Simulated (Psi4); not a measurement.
# Run report: C₂H₃B, property calculation

System: C₂H₃B (BH2(CCH)).
Method: r2SCAN/jun-cc-pVDZ, RKS (Psi4 1.11).

The geometry comes from this level: GFN2-xTB.

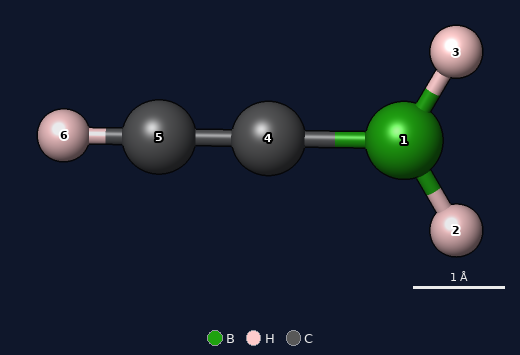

Figure 1. The structure (ball-and-stick view, seen at a tilt; atoms are numbered from 1 in the order of the input).

**Key numbers**

```json
{"quantity": "outcome", "value": "converged"}
{"quantity": "total energy", "value": "−102.707995 hartree"}
{"quantity": "basis functions", "value": "69"}
{"quantity": "HOMO", "value": "−7.08 eV"}
{"quantity": "LUMO", "value": "−3.03 eV"}
{"quantity": "dipole moment", "value": "0.93 D"}
{"quantity": "hardware", "value": "1 thread of AMD EPYC (Zen 5), 16 GiB of memory available, shared host"}
{"quantity": "wall time", "value": "13 s"}
{"quantity": "peak memory", "value": "1.1 GiB"}
```

**Input (job.in)**
```
memory 1600 MB

molecule {
  0 1
  B      1.07336444     1.85487957     0.01012893
  H      3.27619929     1.83673820     0.18961512
  H     -0.03992991     3.75717238    -0.16236527
  C     -0.34336324    -0.59295826    -0.00100155
  C     -1.48320824    -2.56857244    -0.01298242
  H     -2.48308123    -4.28724056    -0.02341371
  units bohr
  symmetry c1
}

set basis jun-cc-pVDZ
set puream true
set scf_type pk
set dft_radial_points 99
set dft_spherical_points 590

e, wfn = energy("r2scan", return_wfn=True)
oeprop(wfn, "DIPOLE", "QUADRUPOLE", "MULLIKEN_CHARGES", "LOWDIN_CHARGES", title="R2SCAN")
print_variables()
```

Launch command:
```bash
psi4 -n 1 job.in job.out
```

**Log**
```
Psi4 1.11 release

   => Loading Basis Set <=

    Name: JUN-CC-PVDZ
    Role: ORBITAL
    Keyword: BASIS

         ---------------------------------------------------------
                                   SCF
                              RKS Reference
                        1 Threads,   1525 MiB Core
         ---------------------------------------------------------

  ==> Geometry <==

    Molecular point group: c1
    Full point group: C1

    Geometry (in Bohr), charge = 0, multiplicity = 1:

       Center              X                  Y                   Z               Mass
    ------------   -----------------  -----------------  -----------------  -----------------
         B            1.319015136419     2.280842064940     0.011507451321    11.009305360000
         H            3.521849986419     2.262700694940     0.190993641321     1.007825032230
         H            0.205720786419     4.183134874940    -0.160986748679     1.007825032230
         C           -0.097712543581    -0.166995765060     0.000376971321    12.000000000000
         C           -1.237557543581    -2.142609945060    -0.011603898679    12.000000000000
         H           -2.237430533581    -3.861278065060    -0.022035188679     1.007825032230

  Running in c1 symmetry.

  Rotational constants: A =      8.06712  B =      0.30349  C =      0.29249 [cm^-1]
  Rotational constants: A = 241846.17319  B =   9098.39085  C =   8768.51736 [MHz]
  Nuclear repulsion =   47.010411230103529

  Charge       = 0
  Multiplicity = 1
  Electrons    = 20
  Nalpha       = 10
  Nbeta        = 10

  ==> Algorithm <==

  SCF Algorithm Type is PK.
  DIIS enabled.
  MOM disabled.
  Fractional occupation disabled.
  Guess Type is SAD.
  Energy threshold   = 1.00e-06
  Density threshold  = 1.00e-06
  Integral threshold = 1.00e-12

  ==> Primary Basis <==

  Basis Set: JUN-CC-PVDZ
    Blend: JUN-CC-PVDZ
    Number of shells: 33
    Number of basis functions: 69
    Number of Cartesian functions: 72
    Spherical Harmonics?: true
    Max angular momentum: 2

  ==> DFT Potential <==

   => LibXC <=

    Version 7.1.2

   => Composite Functional: R2SCAN <=

    r2SCAN Meta-GGA XC Functional  (0.1021/acs.jpclett.0c02405)

    Deriv               =              1
    GGA                 =           TRUE
    Meta                =           TRUE

    Exchange Hybrid     =          FALSE
    MP2 Hybrid          =          FALSE

   => Exchange Functionals <=

    1.0000   XC_MGGA_X_R2SCAN

   => Correlation Functionals <=

    1.0000   XC_MGGA_C_R2SCAN

   => LibXC Density Thresholds  <==

    XC_MGGA_C_R2SCAN:  1.00E-15
    XC_MGGA_X_R2SCAN:  1.00E-11

   => Molecular Quadrature <=

    Radial Scheme          =       TREUTLER
    Pruning Scheme         =           NONE
    Nuclear Scheme         =       TREUTLER

    Blocking Scheme        =         OCTREE
    BS radius alpha        =              1
    Pruning alpha          =              1
    Radial Points          =             99
    Spherical Points       =            590
    Total Points           =         338837
    Total Blocks           =           2456
    Max Points             =            256
    Max Functions          =             69
    Weights Tolerance      =       1.00E-15

  ==> Integral Setup <==

  Using in-core PK algorithm.
   Calculation information:
      Number of atoms:                   6
      Number of AO shells:              33
      Number of primitives:             87
      Number of atomic orbitals:        72
      Number of basis functions:        69

      Integral cutoff                 1.00e-12
      Number of threads:                 1

  Performing in-core PK
  Using 5834640 doubles for integral storage.
  We computed 157315 shell quartets total.
  Whereas there are 157641 unique shell quartets.

  ==> DiskJK: Disk-Based J/K Matrices <==

    J tasked:                  Yes
    K tasked:                   No
    wK tasked:                  No
    Memory [MiB]:              172
    Schwarz Cutoff:          1E-12

  Cached 50.0% of DFT collocation blocks in 0.794 [GiB].

  Minimum eigenvalue in the overlap matrix is 2.2308208120E-04.
  Reciprocal condition number of the overlap matrix is 3.4706587194E-05.
    Using symmetric orthogonalization.

  ==> Pre-Iterations <==

  SCF Guess: Superposition of Atomic Densities via on-the-fly atomic UHF (no occupation information).

   -------------------------
    Irrep   Nso     Nmo
   -------------------------
     A         69      69
   -------------------------
    Total      69      69
   -------------------------

  ==> Iterations <==

                        Total Energy        Delta E     RMS |[F,P]|

   @RKS iter SAD:  -101.90864745917146   -1.01909e+02   0.00000e+00
   @RKS iter   1:  -102.44398810076967   -5.35341e-01   9.09786e-03 ADIIS/DIIS
   @RKS iter   2:  -102.22426782118018    2.19720e-01   1.23353e-02 ADIIS/DIIS
   @RKS iter   3:  -102.65392671167835   -4.29659e-01   4.35844e-03 ADIIS/DIIS
   @RKS iter   4:  -102.69793583817044   -4.40091e-02   1.88003e-03 ADIIS/DIIS
   @RKS iter   5:  -102.70771438491440   -9.77855e-03   2.79018e-04 ADIIS/DIIS
   @RKS iter   6:  -102.70797644588545   -2.62061e-04   7.44755e-05 DIIS
   @RKS iter   7:  -102.70799482963200   -1.83837e-05   5.18102e-06 DIIS
   @RKS iter   8:  -102.70799491029143   -8.06594e-08   4.84542e-07 DIIS
  Energy and wave function converged.

  ==> Post-Iterations <==

   Electrons on quadrature grid:
      Ntotal   =   20.0000000225 ; deviation = 2.254e-08

    Orbital Energies [Eh]
    ---------------------

    Doubly Occupied:

       1A    -10.073032     2A    -10.050138     3A     -6.656105
       4A     -0.735454     5A     -0.557689     6A     -0.491086
       7A     -0.371204     8A     -0.349196     9A     -0.293384
      10A     -0.260055

    Virtual:

      11A     -0.111332    12A      0.001334    13A      0.024010
      14A      0.033563    15A      0.048989    16A      0.057342
      17A      0.060442    18A      0.081895    19A      0.107541
      20A      0.108586    21A      0.129239    22A      0.156484
      23A      0.158114    24A      0.159061    25A      0.170922
      26A      0.190644    27A      0.227382    28A      0.246480
      29A      0.271841    30A      0.415829    31A      0.423467
      32A      0.428047    33A      0.521074    34A      0.617858
      35A      0.620340    36A      0.625255    37A      0.642483
      38A      0.649247    39A      0.696302    40A      0.710186
      41A      0.778090    42A      0.789388    43A      0.814239
      44A      0.921498    45A      0.948698    46A      1.016097
      47A      1.016589    48A      1.120135    49A      1.139329
      50A      1.242130    51A      1.243176    52A      1.247568
      53A      1.286148    54A      1.396239    55A      1.483659
      56A      1.536725    57A      1.544621    58A      1.590590
      59A      1.699162    60A      1.807370    61A      1.946177
      62A      2.130326    63A      2.186419    64A      2.342594
      65A      2.343613    66A      2.433473    67A      2.651053
      68A      2.715534    69A      3.372905

    Final Occupation by Irrep:
              A
    DOCC [    10 ]
    NA   [    10 ]
    NB   [    10 ]

  @RKS Final Energy:  -102.70799491029143

   => Energetics <=

    Nuclear Repulsion Energy =             47.0104112301035286
    One-Electron Energy =                -229.3496649548455082
    Two-Electron Energy =                  95.5109515587233489
    DFT Exchange-Correlation Energy =     -15.8796927442728038
    Empirical Dispersion Energy =           0.0000000000000000
    VV10 Nonlocal Energy =                  0.0000000000000000
    Total Energy =                       -102.7079949102914327

Computation Completed

Properties will be evaluated at   0.000000,   0.000000,   0.000000 [a0]

Properties computed using the SCF density matrix

 Multipole Moments:

 ------------------------------------------------------------------------------------
     Multipole            Electronic (a.u.)      Nuclear  (a.u.)        Total (a.u.)
 ------------------------------------------------------------------------------------

 L = 1.  Multiply by 2.5417464519 to convert [e a0] to [Debye]
 Dipole X            :         -0.2568180            0.0735954           -0.1832226
 Dipole Y            :         -0.4457679            0.1311336           -0.3146343
 Dipole Z            :         -0.0000620           -0.0018526           -0.0019146
 Magnitude           :                                                    0.3641002

 ------------------------------------------------------------------------------------

	total time  =         11 seconds =       0.18 minutes

Properties will be evaluated at   0.000000,   0.000000,   0.000000 [a0]

Properties computed using the R2SCAN density matrix

 Multipole Moments:

 ------------------------------------------------------------------------------------
     Multipole            Electronic (a.u.)      Nuclear  (a.u.)        Total (a.u.)
 ------------------------------------------------------------------------------------

 L = 1.  Multiply by 2.5417464519 to convert [e a0] to [Debye]
 Dipole X            :         -0.2568180            0.0735954           -0.1832226
 Dipole Y            :         -0.4457679            0.1311336           -0.3146343
 Dipole Z            :         -0.0000620           -0.0018526           -0.0019146
 Magnitude           :                                                    0.3641002

 L = 2.  Multiply by 1.3450342976 to convert [e a0^2] to [Debye ang]
 Quadrupole XX       :        -49.5102141           35.3974269          -14.1127872
 Quadrupole XY       :        -46.7155230           48.5186418            1.8031188
 Quadrupole XZ       :         -0.9465652            0.8506693           -0.0958959
 Quadrupole YY       :       -103.3037568           91.2510925          -12.0526643
 Quadrupole YZ       :         -0.0488798            0.1238476            0.0749678
 Quadrupole ZZ       :        -13.9219650            0.0643517          -13.8576133
 Traceless XX        :          6.0684312           -6.8401968           -0.7717656
 Traceless YY        :        -47.7251115           49.0134688            1.2883573
 Traceless ZZ        :         41.6566803          -42.1732720           -0.5165917

 ------------------------------------------------------------------------------------
  Mulliken Charges: (a.u.)
   Center  Symbol    Alpha    Beta     Spin     Total
       1     B     2.49956  2.49956  0.00000  0.00088
       2     H     0.51555  0.51555  0.00000 -0.03109
       3     H     0.51562  0.51562  0.00000 -0.03124
       4     C     2.83462  2.83462  0.00000  0.33077
       5     C     3.15797  3.15797  0.00000 -0.31595
       6     H     0.47668  0.47668  0.00000  0.04664

   Total alpha = 10.00000, Total beta = 10.00000, Total charge = -0.00000

  Lowdin Charges: (a.u.)
   Center  Symbol    Alpha    Beta     Spin     Total
       1     B     2.49992  2.49992  0.00000  0.00016
       2     H     0.48445  0.48445  0.00000  0.03109
       3     H     0.48443  0.48443  0.00000  0.03114
       4     C     3.05728  3.05728  0.00000 -0.11455
       5     C     3.01533  3.01533  0.00000 -0.03067
       6     H     0.45859  0.45859  0.00000  0.08282

  Total alpha = 10.00000, Total beta = 10.00000, Total charge = -0.00000

  Variable Map:
  ----------------------------------------------------------------------------
  "CURRENT ENERGY"              =>    -102.707994910291
  "CURRENT REFERENCE ENERGY"    =>    -102.707994910291
  "DD SOLVATION ENERGY"         =>       0.000000000000
  "DFT FUNCTIONAL TOTAL ENERGY" =>    -102.707994910291
  "DFT TOTAL ENERGY"            =>    -102.707994910291
  "DFT VV10 ENERGY"             =>       0.000000000000
  "DFT XC ENERGY"               =>     -15.879692744273
  "GRID ELECTRONS ALPHA"        =>      10.000000011270
  "GRID ELECTRONS BETA"         =>      10.000000011270
  "GRID ELECTRONS TOTAL"        =>      20.000000022540
  "NUCLEAR REPULSION ENERGY"    =>      47.010411230104
  "ONE-ELECTRON ENERGY"         =>    -229.349664954846
  "PCM POLARIZATION ENERGY"     =>       0.000000000000
  "PE ENERGY"                   =>       0.000000000000
  "SCF ITERATION ENERGY"        =>    -102.707994910291
  "SCF ITERATIONS"              =>       8.000000000000
  "SCF TOTAL ENERGY"            =>    -102.707994910291
  "TWO-ELECTRON ENERGY"         =>      95.510951558723
  "XC GRID RADIAL POINTS"       =>      99.000000000000
  "XC GRID SPHERICAL POINTS"    =>     590.000000000000
  "XC GRID TOTAL POINTS"        =>  338837.000000000000

  Array Variable Map:
  ----------------------------------------------------------------------------
  "CURRENT DIPOLE"              =>      -0.183222577780 ... -0.001914608529 1 by 3
  "R2SCAN DIPOLE"               =>      -0.183222577780 ... -0.001914608529 1 by 3
  "R2SCAN QUADRUPOLE"           =>     -14.112787219355 ... -13.857613332661 1 by 6
  "SCF DIPOLE"                  =>      -0.183222577780 ... -0.001914608529 1 by 3
  "SCF TOTAL ENERGIES"          =>    -101.908647459171 ... -102.707994910291 1 by 9

    Psi4 run time: 0:00:11.84
```

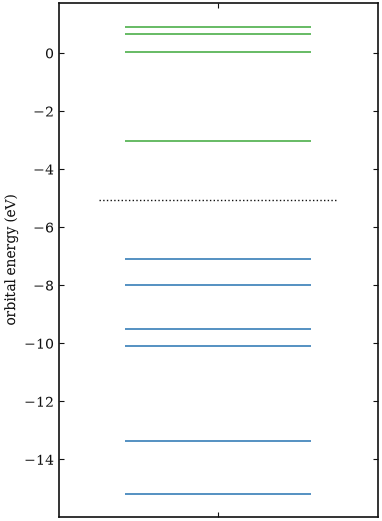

Figure 2. Orbital energies near the frontier; the dotted line parts filled from empty levels, and levels within 0.02 eV of each other stand side by side. Highest filled −7.08 eV, lowest empty −3.03 eV, 4.05 eV apart.

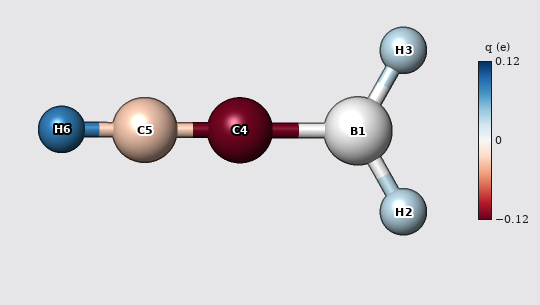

Figure 3. Löwdin charges, as the colour of each atom (ball-and-stick view, seen on its broad side; atoms are numbered from 1 in the order of the input). By element: B 0.00, H +0.03 to +0.08 and C −0.11 to −0.03 e.
